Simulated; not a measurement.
# C2H8BFN2: molecular dynamics, part 2 of 2

Purpose: to follow the molecule's vibrations and see whether its bonds hold. The start is relaxed first. Runs: 92 steps of 1 fs at constant energy, with velocities drawn for 400 K; 116 steps of 0.25 fs under a Nosé-Hoover thermostat at 400 K; 40 steps of 2.5 fs under a Nosé-Hoover thermostat at 500 K. SMILES of the start: BCC(N)(N)F.

RKS r2SCANh-D4/STO-3G.

## Step 8: More of the same log: dynamics from the start

Output, continued (excerpt; [...] marks lines left out):

```text
md step    57: t =    14.25 fs  T =   203.5 K  F+E_penalty+E_count = -8461.07111372 eV  E_kin = 0.315672 eV  conserved = -8460.75570975 eV  (20 SCF iters)
[...]
md step    72: t =    18.00 fs  T =   175.7 K  F+E_penalty+E_count = -8461.02767270 eV  E_kin = 0.272454 eV  conserved = -8460.75569811 eV  (20 SCF iters)
[...]
md step    87: t =    21.75 fs  T =   213.7 K  F+E_penalty+E_count = -8461.08667466 eV  E_kin = 0.331483 eV  conserved = -8460.75588743 eV  (20 SCF iters)
[...]
md step   102: t =    25.50 fs  T =   188.2 K  F+E_penalty+E_count = -8461.04648206 eV  E_kin = 0.291891 eV  conserved = -8460.75559747 eV  (20 SCF iters)
[...]
md step   115: t =    28.75 fs  T =   189.1 K  F+E_penalty+E_count = -8461.04774071 eV  E_kin = 0.293347 eV  conserved = -8460.75572333 eV  (20 SCF iters)
[...]
Atom 4 at     0.341583     1.603846    -0.766434 Å, force    -0.036338     0.803283    -0.239431 eV/Å
Atom 5 at     1.216334    -0.259031    -1.781266 Å, force     0.059248    -0.271522    -0.162898 eV/Å
Atom 6 at    -1.120128     0.208523     1.777305 Å, force     0.542569    -0.962409    -1.503152 eV/Å
Atom 7 at    -0.855418    -1.709857     1.572540 Å, force    -0.290446    -0.445528    -0.560620 eV/Å
Atom 8 at    -1.769848     0.371094    -0.772385 Å, force    -0.119043    -0.249646    -0.164996 eV/Å
Atom 9 at    -1.220387    -1.227707    -1.286752 Å, force    -0.143750    -0.690548    -0.046123 eV/Å
Atom 10 at     1.368292    -1.384717     0.481837 Å, force     0.284606    -0.609057    -0.203476 eV/Å
Atom 11 at     1.588538     0.143658     1.159935 Å, force    -0.999085    -0.713350    -0.245029 eV/Å
Atom 12 at     1.280884     2.052148    -0.714898 Å, force     0.075692    -0.042154     0.207496 eV/Å
Atom 13 at    -0.297870     1.984783    -0.033735 Å, force     0.198406    -0.223215    -0.036563 eV/Å
Dipole moment:     0.875586     0.301199    -0.083452 e Å
```

Wall time 7.8 min (1 thread of Arm Neoverse V2, shared host); peak memory 0.13 GiB.

## Step 9: What the atoms did

The trajectory, every 5 steps (energies from step 0):

```
time (fs)  T (K)  potential energy change (meV/atom)  conserved energy change (meV/atom)
      0.0    400                                 0.0                                0.00
      1.2    326                                 8.3                                0.04
      2.5    226                                19.3                                0.09
      3.8    232                                18.7                                0.04
      5.0    229                                18.9                                0.02
      6.2    140                                28.9                                0.06
      7.5     80                                35.6                                0.08
      8.8    121                                31.0                                0.06
     10.0    185                                23.8                                0.04
     11.2    211                                21.0                                0.04
     12.5    197                                22.6                                0.05
     13.8    194                                22.9                                0.06
     15.0    219                                20.1                                0.04
     16.2    217                                20.3                                0.04
     17.5    189                                23.5                                0.05
     18.8    158                                27.0                                0.06
     20.0    153                                27.5                                0.07
     21.2    194                                22.9                                0.05
     22.5    229                                19.1                                0.03
     23.8    202                                22.1                                0.05
     25.0    179                                24.6                                0.07
     26.2    211                                21.0                                0.04
     27.5    225                                19.5                                0.03
     28.8    189                                23.5                                0.05
     29.0    179                                24.6                                0.05
```

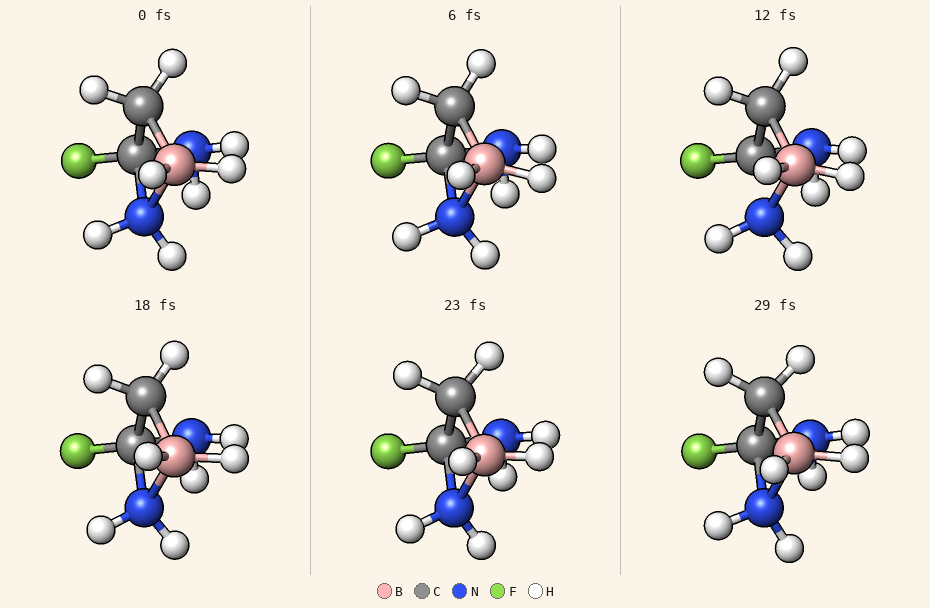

The system at six times, viewed from a free direction. Sticks join atoms within a bonding distance in each frame.

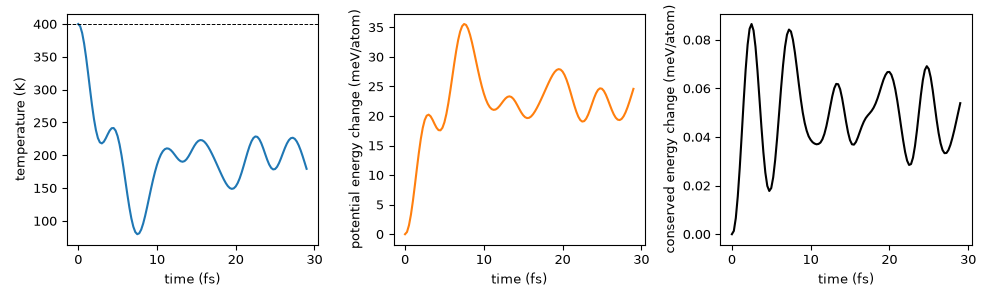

Time series of the run, each on its own scale. The dashed line is the set temperature.

## Step 10: Positions and forces

Positions (Å) and forces (eV/Å):

```xyz
14
time_fs=4.2 T=241 dE=0.2465
B    -0.740   -0.651    0.987    0.674   -1.432    0.814
C    -1.058   -0.450   -0.567   -0.297    0.904   -1.028
C     0.386    0.163   -0.789   -0.864    0.079    0.553
N     0.850   -0.491    0.653    0.971    0.778   -0.786
N     0.344    1.649   -0.765    0.127   -0.283    0.366
F     1.205   -0.275   -1.791    0.202   -0.183    0.006
H    -0.940    0.130    1.793   -0.558    1.312    0.167
H    -0.878   -1.695    1.461   -0.391   -0.651   -0.126
H    -1.831    0.256   -0.954    0.460   -0.507    0.392
H    -1.144   -1.393   -1.119    0.019   -0.017   -0.110
H     1.443   -1.327    0.402   -0.286   -0.140    0.426
H     1.429    0.119    1.302   -0.098   -0.229   -0.510
H     1.312    1.971   -0.487   -0.085    0.134    0.007
H    -0.267    1.845    0.075    0.126    0.237   -0.172
14
time_fs=8.2 T=96 dE=0.4725
B    -0.735   -0.654    0.983   -0.241   -0.209    3.447
C    -1.064   -0.431   -0.561    1.403   -0.905   -0.579
C     0.395    0.159   -0.792   -1.037    0.072    0.484
N     0.845   -0.501    0.668    0.480    0.294   -1.788
N     0.331    1.649   -0.776    0.408   -0.459    0.434
F     1.213   -0.272   -1.802    0.075   -0.185    0.273
H    -0.931    0.191    1.905   -0.028   -1.072   -2.154
H    -0.892   -1.749    1.418   -0.292    0.380   -0.280
H    -1.787    0.243   -0.956   -1.085    0.906   -0.302
H    -1.165   -1.401   -1.080    0.091    0.346   -0.069
H     1.465   -1.316    0.423   -0.312   -0.288    0.422
H     1.367    0.091    1.337    0.686    0.585    0.190
H     1.298    1.981   -0.508    0.059    0.147   -0.090
H    -0.235    1.810    0.097   -0.207    0.391    0.011
14
time_fs=12.5 T=197 dE=0.3160
B    -0.731   -0.665    1.022    0.118   -1.833   -1.741
C    -1.058   -0.416   -0.565   -0.652    0.985   -0.343
C     0.391    0.155   -0.790   -0.438   -0.005    0.016
N     0.848   -0.505    0.667    0.995    1.072    0.020
N     0.321    1.645   -0.782    0.452   -0.158    0.853
F     1.222   -0.271   -1.811   -0.303    0.001    0.689
H    -0.944    0.148    1.752   -0.686    1.485    1.305
H    -0.954   -1.765    1.341   -0.059    0.035    0.458
H    -1.839    0.304   -0.968    1.015   -0.915    0.676
H    -1.176   -1.376   -1.063    0.027   -0.221   -0.500
H     1.445   -1.357    0.509   -0.184   -0.122    0.065
H     1.381    0.117    1.361   -0.176   -0.440   -0.962
H     1.288    2.011   -0.545   -0.035   -0.070   -0.169
H    -0.225    1.832    0.109   -0.073    0.186   -0.366
14
time_fs=16.5 T=213 dE=0.2910
B    -0.728   -0.693    1.044   -0.814    1.629   -1.600
C    -1.055   -0.397   -0.572    1.120   -2.463    0.685
C     0.382    0.152   -0.788    0.134    0.221   -0.272
N     0.859   -0.501    0.663   -0.409   -1.015   -0.671
N     0.317    1.639   -0.779    0.628   -0.349    0.156
F     1.229   -0.269   -1.813   -0.646    0.145    0.962
H    -1.036    0.245    1.713    0.218   -0.782    0.087
H    -1.022   -1.774    1.332    0.240   -0.260    0.741
H    -1.798    0.282   -0.907   -1.013    1.068   -0.392
H    -1.179   -1.360   -1.109    0.091    0.551    0.009
H     1.399   -1.411    0.598   -0.177    0.469   -0.330
H     1.402    0.116    1.281    0.766    0.785    0.574
H     1.278    2.033   -0.604    0.101   -0.067   -0.031
H    -0.234    1.885    0.078   -0.239    0.069    0.082
14
time_fs=20.8 T=174 dE=0.3525
B    -0.736   -0.705    1.042   -1.325    1.560   -0.387
C    -1.045   -0.401   -0.571   -1.226    0.087    0.364
C     0.373    0.153   -0.788    0.618    0.475   -0.116
N     0.869   -0.499    0.655    0.014    1.261    0.945
N     0.319    1.629   -0.773    0.429   -0.178    0.071
F     1.230   -0.267   -1.808   -0.707    0.158    0.817
H    -1.108    0.261    1.712    0.713   -1.401   -0.508
H    -1.047   -1.797    1.428    0.712    0.792   -0.044
H    -1.833    0.351   -0.867    0.938   -0.812    0.295
H    -1.174   -1.291   -1.176   -0.177   -0.501   -0.341
H     1.341   -1.429    0.640    0.542   -0.194   -0.554
H     1.492    0.172    1.228   -0.702   -0.933   -0.505
H     1.279    2.045   -0.670   -0.049   -0.070    0.163
H    -0.270    1.947    0.041    0.220   -0.244   -0.201
14
time_fs=24.8 T=178 dE=0.3455
B    -0.760   -0.697    1.030    1.089   -1.339   -1.978
C    -1.045   -0.410   -0.567   -0.356   -1.409   -0.352
C     0.373    0.158   -0.790    0.373    0.164    0.553
N     0.876   -0.491    0.654   -1.042   -1.217   -0.804
N     0.327    1.617   -0.767    0.616   -0.106   -0.557
F     1.225   -0.263   -1.797   -0.434    0.006    0.379
H    -1.092    0.124    1.676   -0.617    2.328    1.561
H    -0.974   -1.730    1.522    0.243   -0.387   -0.302
H    -1.783    0.349   -0.807   -0.347    0.254   -0.220
H    -1.189   -1.266   -1.266   -0.067    0.271    0.624
H     1.350   -1.445    0.597   -0.113    0.832   -0.395
H     1.520    0.141    1.145    0.699    0.662    0.993
H     1.277    2.047   -0.709    0.030    0.030    0.218
H    -0.284    1.976   -0.009   -0.074   -0.089    0.280
14
time_fs=29.0 T=179 dE=0.3443
B    -0.773   -0.696    0.998    0.673    1.212    2.275
C    -1.052   -0.435   -0.566   -0.363    0.874   -0.291
C     0.377    0.166   -0.784   -0.149   -0.370    0.895
N     0.875   -0.486    0.648    0.268    1.688    0.076
N     0.342    1.604   -0.766   -0.036    0.803   -0.239
F     1.216   -0.259   -1.781    0.059   -0.272   -0.163
H    -1.120    0.208    1.777    0.543   -0.962   -1.503
H    -0.855   -1.710    1.573   -0.290   -0.446   -0.561
H    -1.770    0.371   -0.772   -0.119   -0.250   -0.165
H    -1.220   -1.228   -1.287   -0.144   -0.691   -0.046
H     1.368   -1.385    0.482    0.285   -0.609   -0.203
H     1.589    0.144    1.160   -0.999   -0.713   -0.245
H     1.281    2.052   -0.715    0.076   -0.042    0.207
H    -0.298    1.985   -0.034    0.198   -0.223   -0.037
```

On run 2: Against a set 400 K the second half averages 197 K with a spread of 24 K; 23 meV/atom has gone into potential energy, and a thermostat that acts over some 300 fs has not made it up in 29 fs. The conserved energy strays from its start by at most 0.09 meV/atom, 0.4 % of the mean kinetic energy, so a step of 0.25 fs is short enough over this time. No bond forms or breaks.

## Step 11: Run 3

40 steps of 2.5 fs under a Nosé-Hoover thermostat at 500 K, from the relaxed start.

input.yaml reads:

```yaml
crystal:
  periodic: [false, false, false]
  atoms:
    - { symbol: B, position_ang: [-0.737333, -0.667545, 1.004823] }
    - { symbol: C, position_ang: [-1.052167, -0.46088, -0.584538] }
    - { symbol: C, position_ang: [0.365064, 0.168272, -0.777621] }
    - { symbol: "N", position_ang: [0.863351, -0.472383, 0.625943] }
    - { symbol: "N", position_ang: [0.360438, 1.644359, -0.749678] }
    - { symbol: F, position_ang: [1.197793, -0.279095, -1.778735] }
    - { symbol: H, position_ang: [-1.03433, 0.24863, 1.674541] }
    - { symbol: H, position_ang: [-0.920403, -1.718254, 1.485584] }
    - { symbol: H, position_ang: [-1.841747, 0.225499, -0.909854] }
    - { symbol: H, position_ang: [-1.117093, -1.382624, -1.176844] }
    - { symbol: H, position_ang: [1.378814, -1.369865, 0.443303] }
    - { symbol: H, position_ang: [1.496114, 0.133169, 1.208051] }
    - { symbol: H, position_ang: [1.316509, 1.98099, -0.465357] }
    - { symbol: H, position_ang: [-0.287809, 1.920528, 0.029183] }
basis:
  gaussian: { orbitals: STO-3G }
hamiltonian:
  xc: r2scanh
  dispersion: d4
md:
  timestep: 2.5
  n_steps: 40
  ensemble: nvt_nose_hoover
  temperature: 500.0
  initial_velocities: maxwell_boltzmann
  seed: 280263
```

Started as:

```
dft run input.yaml --threads 1 --pin off --max-ram 2048MiB --backend cpu --events-out ev --progress --plain --runs-dir out
```

Output (excerpt; [...] marks lines left out):

```text
Warning: RAYON_NUM_THREADS=1 ignored (pool sized by the plan → 1); use --threads N
[...]
[... 1 set-up line as earlier in the session ...]
[...]
595 factors; integrals over basis functions are off by at most 3.3e-5 eV
[...]
mean field -8461.30321252 eV, -310.9471577829 hartree, gradient 4.7e-5 eV, S^2 0.000000; 0 other end points of the search recorded, 0 dependent functions left out
[...]
reference -8461.30321816 eV, -310.9471579900 hartree; 24, 24 occupied and 14, 14 virtual orbitals, 595 factors
md step     0: t =     0.00 fs  T =   500.0 K  F+E_penalty+E_count = -8461.37687491 eV  E_kin = 0.775560 eV  conserved = -8460.60131492 eV  (21 SCF iters)
[...]
md step    10: t =    25.00 fs  T =   528.5 K  F+E_penalty+E_count = -8455.19986780 eV  E_kin = 0.819757 eV  conserved = -8454.38790606 eV  (29 SCF iters, 17 dispersion substeps)
[...]
Atom 4 at     0.769678     1.302933    -1.766013 Å, force     0.013677     0.919637    -0.850464 eV/Å
Atom 5 at     1.220340    -1.180043    -1.679159 Å, force     0.188577     1.115692     0.884322 eV/Å
Atom 6 at    -1.307378    -0.357406     1.587151 Å, force    -0.587974     0.139665     0.427499 eV/Å
Atom 7 at    -0.071723    -1.636051     0.552324 Å, force     0.136122     0.146561     0.408405 eV/Å
Atom 8 at    -1.487671     0.813534    -1.003517 Å, force    -0.206469    -0.983307    -0.796491 eV/Å
Atom 9 at    -1.559804    -1.004235    -1.469194 Å, force     0.348070     0.249967    -0.043591 eV/Å
Atom 10 at    13.987338    -5.578666     3.119239 Å, force    -0.000236     0.000132     0.000239 eV/Å
Atom 11 at     0.801955     1.486312     0.607117 Å, force    -1.607928    -3.008886    -1.792368 eV/Å
Atom 12 at     1.846582     1.384129    -1.686794 Å, force     0.147613     0.157397     0.031285 eV/Å
Atom 13 at   -14.947270    11.000552    33.240425 Å, force     0.000233    -0.000129    -0.000241 eV/Å
Dipole moment:     0.434225     0.271014    -0.103511 e Å
```

Wall time 3 min (1 thread of Arm Neoverse V2, shared host); peak memory 0.13 GiB.

## Step 12: What the atoms did

One step in 2; energies are changes from step 0:

```
time (fs)  T (K)  potential energy change (meV/atom)  conserved energy change (meV/atom)
      0.0    500                                 0.0                                0.00
      5.0    356                                87.2                               71.19
     10.0    278                                78.6                               53.95
     15.0    434                                91.4                               83.85
     20.0    524                               146.7                              148.91
     25.0    528                               441.2                              443.81
     30.0    865                               414.5                              454.53
     35.0  12948                               792.5                             2183.51
     40.0  62251                               685.8                             9582.40
     45.0  39190                               745.6                             9582.70
     50.0  26475                               785.9                             9582.06
     55.0  17654                               785.2                             9582.70
     60.0  12158                               771.5                             9587.19
     65.0   8803                               735.8                             9585.84
     70.0   6637                               723.7                             9610.80
     75.0   5294                               698.7                             9636.48
     80.0   4532                               813.7                             9821.75
     85.0   3890                               645.2                             9699.86
     90.0  67998                              1258.7                            18495.34
     95.0  37380                              1517.9                            18689.26
    100.0  23044                              1300.4                            18651.33
```

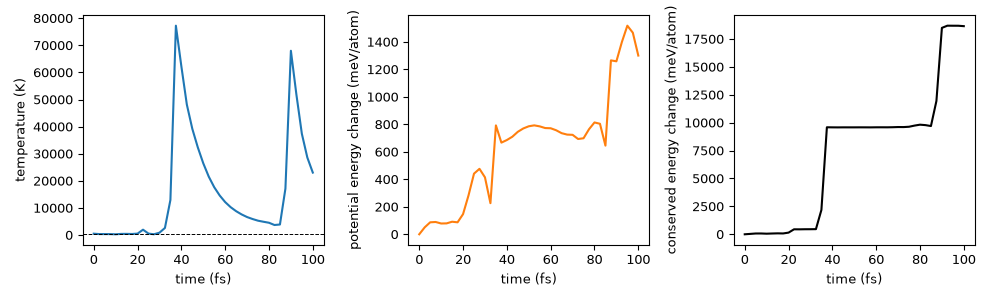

Traces against time; each panel has its own scale. The dashed line is the set temperature.

Bonds that form or break, judged by distance (formed within 1.15 times the sum of covalent radii and held on average over 10 fs, broken when stretched by half; pairs already stretched at the start don't count as bonds):

```
time (fs)    bond   event
     22.5  N5–H14  breaks
     90.0  N4–H11  breaks
```

Reading of run 3. The run blows up, reaching 77251 K, so it describes no real motion.

## Step 13: Outcome

This closing draws on all 2 parts.

| quantity | value |
| --- | --- |
| relaxation of the start | 13 moves, 2.377 eV lower |
| run 1: length | 92 steps of 1 fs |
| run 1: temperature, first and last step | 400 and 170 K |
| run 1: temperature, second half | mean 189 K, from 117 to 260 K |
| run 1: potential energy, second half | +24 meV/atom from this run's first step |
| run 1: largest change of the total energy | 1.62 meV/atom |
| run 1: bonds formed or broken | 0 |
| run 2: length | 116 steps of 0.25 fs |
| run 2: temperature, first and last step | 400 and 179 K |
| run 2: temperature, second half | mean 197 K, from 149 to 229 K |
| run 2: potential energy, second half | +23 meV/atom from this run's first step |
| run 2: largest change of the conserved energy | 0.09 meV/atom |
| run 2: bonds formed or broken | 0 |
| run 3: length | 40 steps of 2.5 fs |
| run 3: temperature, first and last step | 500 and 23044 K |
| run 3: temperature, second half | mean 18098 K, from 3704 to 67998 K |
| run 3: potential energy, second half | +928 meV/atom from this run's first step |
| run 3: largest change of the conserved energy | 18693.60 meV/atom |
| run 3: bonds formed or broken | 2 |

**Reading.** Mean temperatures of the second halves: 189 K, 197 K, none that means anything (unstable run). Bonds changed in run 3 (an artefact of the unstable or too long step). 100 fs on 14 atoms is far too short and small for converged averages. The nuclei move classically, without zero-point motion, which matters most for hydrogen. The basis is very small, so the numbers are rough.
